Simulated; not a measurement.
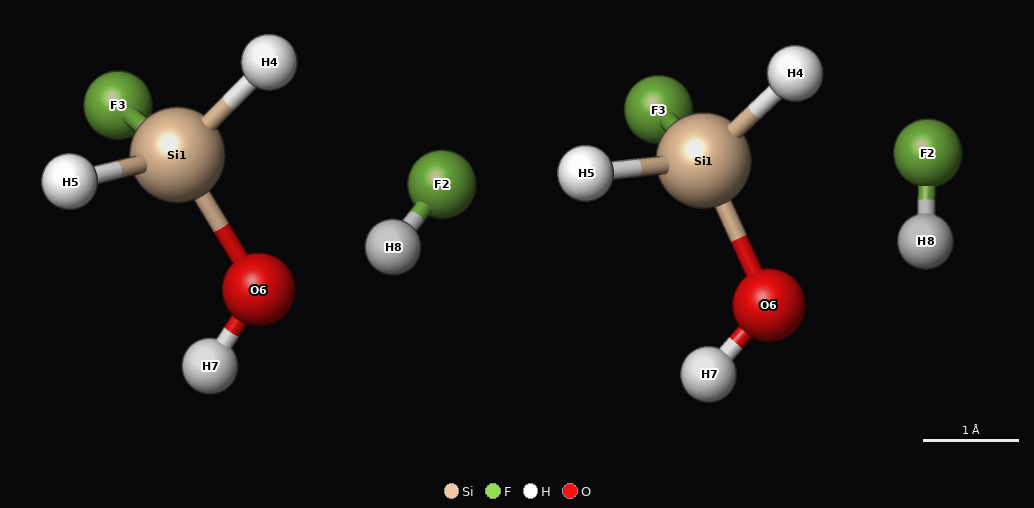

Two geometries of SiH₄OF₂, drawn at one scale. One is the start of a relaxation, the other its converged end. The picture is a ball-and-stick view, seen at a tilt.

The calculation used RKS B3LYP/6-31G* in the program. Set-up: no spin polarisation; force threshold 0.03 eV/Å; at most 50 steps.

**Which of the two is the end point?**

The left one is the relaxed one. The run was meant to prepare an end point of a later path (reaction) calculation, from a guessed geometry; whether the relaxed structure still is that end point isn't judged here. F2 moves most after the best rigid fit: 0.47 Å. Largest moves by element: F 0.47 Å, H 0.34 Å, O 0.21 Å, Si 0.12 Å. Among the contacts that change: F2–H8 0.932 → 0.947 Å, Si1–H5 1.488 → 1.482 Å. Bond angles that change, for instance: H4–Si1–O6 108.8° → 106.0°, Si1–O6–H7 114.5° → 117.2°, H4–Si1–H5 111.9° → 114.1°. After 8 accepted moves (9 points after the start) the energy has fallen by 2.98 kcal/mol. The largest force component goes from 0.4 to 0.026 eV/Å. The line search rejected the trial step at point 3 of the run, counted from 0. Cost: 27 s on 1 thread of Arm Neoverse V1, on a shared host, peak memory 0.14 GiB.

Limits of the set-up: the start holds two separate molecules, 2.2 Å apart at their closest, whose relative position is a soft coordinate and is computed without a dispersion correction.
